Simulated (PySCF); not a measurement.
# CH₅BO: excited-state calculation

CH₅BO, SMILES BOC, computed with TDDFT wB97X-D/def2-SVPD, vertical, gas phase, core orbitals frozen in the response (PySCF 2.14.0).

The geometry comes from this level: PBE0-D3(BJ)/def2-SVP.

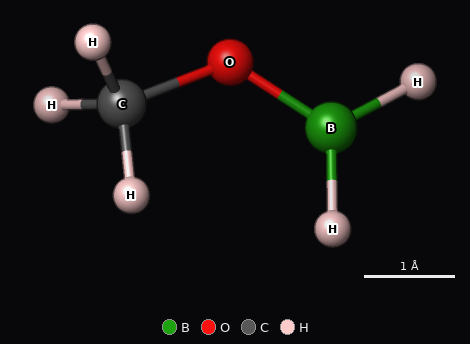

*The structure as given in the input (ball-and-stick view, seen at a tilt).*

Bond lengths as drawn: B–H 1.21 to 1.22 Å, B–O 1.34 Å, C–H 1.10 Å and C–O 1.41 Å.

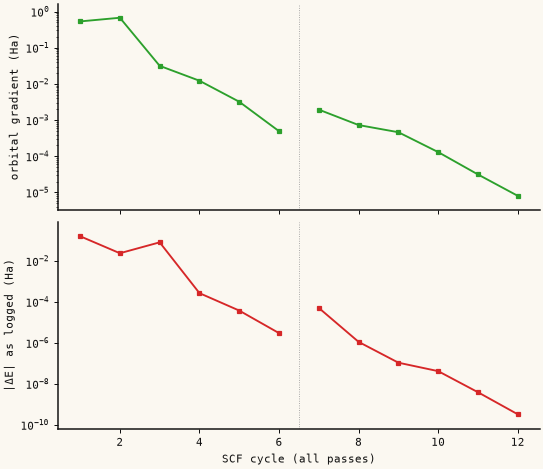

*Convergence of the self-consistent field: orbital gradient and size of the energy change against the SCF cycle. The dotted line marks the change from a coarse to the final integration grid.*

The first 6 cycles use a coarse grid, the final grid takes over at cycle 7, and the field converges after 12 cycles in all.

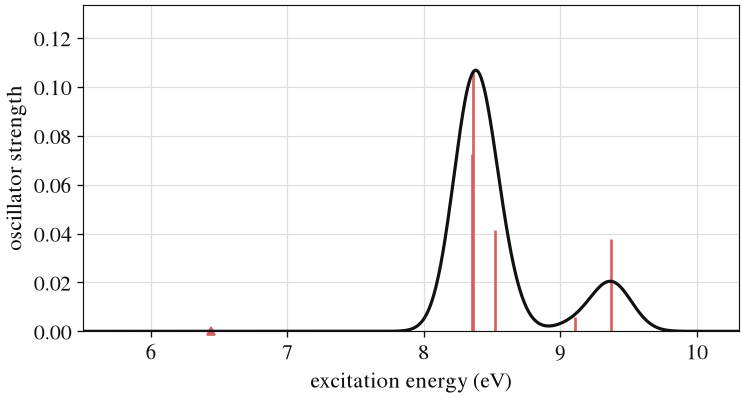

*Computed excitations as sticks (degenerate states added up, dark ones marked on the axis), with a Gaussian envelope of 0.35 eV full width at half maximum, scaled to the tallest.*

Of the 6 states the lowest lies at 6.44 eV (f = 0.000); the strongest line is at 8.36 eV, or 148 nm (f = 0.107).

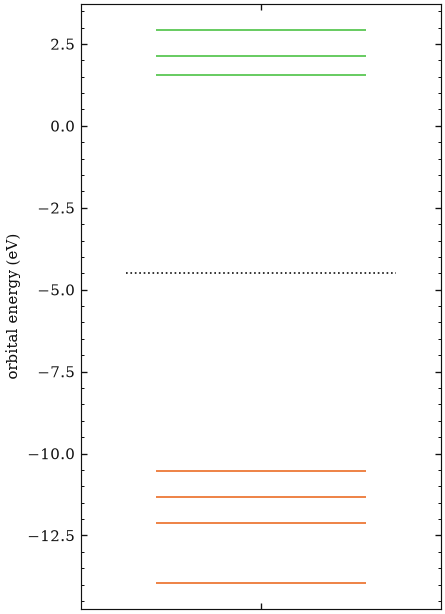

*Orbital energies near the frontier; the dotted line parts filled from empty levels, and levels within 0.02 eV of each other stand side by side.*

Highest filled −10.53 eV, lowest empty 1.54 eV, 12.07 eV apart.

The input and output of the run follow.

**Input file**
```
{"job": {"kind": "uv", "xc": "wB97X-D", "basis": "def2-SVPD", "dynamic": true, "nstates": 6, "ntriplets": 0}, "charge": 0, "multiplicity": 1}
B      1.360200     0.054611     0.050210
O      0.180326     0.526814     0.470175
C     -1.055675     0.015364     0.039022
H      1.404335    -0.867472    -0.740956
H      2.350019     0.587417     0.493950
H     -1.624624     0.813758    -0.461477
H     -0.925643    -0.828671    -0.658370
H     -1.633110    -0.322052     0.913095
```

The first line tells a small driver script what to run in PySCF; the rest is the geometry in Å.

Command:
```bash
OMP_NUM_THREADS=1 python <driver script> task.json out
```

**The program's output**
```
coarse grid: 6360 points
cycle   1  E = -140.9804780754  dE =  1.607e-01  |g| = 5.344e-01  |ddm| = 3.114e+00
cycle   2  E = -140.9567674315  dE =  2.371e-02  |g| = 6.748e-01  |ddm| = 9.210e-01
cycle   3  E = -141.0375295064  dE = -8.076e-02  |g| = 3.165e-02  |ddm| = 4.590e-01
cycle   4  E = -141.0377963033  dE = -2.668e-04  |g| = 1.226e-02  |ddm| = 6.036e-02
cycle   5  E = -141.0378338733  dE = -3.757e-05  |g| = 3.219e-03  |ddm| = 2.070e-02
cycle   6  E = -141.0378368492  dE = -2.976e-06  |g| = 4.937e-04  |ddm| = 5.909e-03
final grid: 60488 points
cycle   7  E = -141.0639206472  dE = -5.056e-05  |g| = 1.948e-03  |ddm| = 6.229e-02
cycle   8  E = -141.0639217577  dE = -1.111e-06  |g| = 7.303e-04  |ddm| = 8.130e-03
cycle   9  E = -141.0639218649  dE = -1.071e-07  |g| = 4.626e-04  |ddm| = 1.316e-03
cycle  10  E = -141.0639219062  dE = -4.139e-08  |g| = 1.306e-04  |ddm| = 6.307e-04
cycle  11  E = -141.0639219101  dE = -3.862e-09  |g| = 3.146e-05  |ddm| = 1.742e-04
cycle  12  E = -141.0639219104  dE = -3.235e-10  |g| = 8.075e-06  |ddm| = 5.069e-05
converged SCF energy = -141.0639219104

Static polarisability (au): isotropic 33.525, principal 27.651 32.093 40.830

Singlet excitations
state   eV       nm        f      main configurations
  1   6.4372    192.6   0.00005   H->L 0.97
  2   8.3544    148.4   0.07240   H-2->L 0.56, H-1->L 0.38
  3   8.3637    148.2   0.10684   H-1->L 0.56, H-2->L 0.38
  4   8.5242    145.4   0.04161   H->L+1 0.89
  5   9.1116    136.1   0.00567   H-1->L+1 0.80, H-1->L+2 0.09
  6   9.3750    132.2   0.03779   H->L+2 0.46, H->L+3 0.35, H-2->L+1 0.12
```

**Key numbers**

- outcome: converged
- total energy: −141.063922 hartree
- HOMO: −10.53 eV
- LUMO: 1.54 eV
- dipole moment: 1.66 D
- mean polarisability: 33.52 a.u.
- lowest excitation: 6.44 eV
- hardware: 1 CPU thread, shared host
- wall time: 4.4 s
- peak memory: 0.46 GiB

Hardware: one thread of Intel Xeon Platinum 8488C. The machine was shared with other jobs.
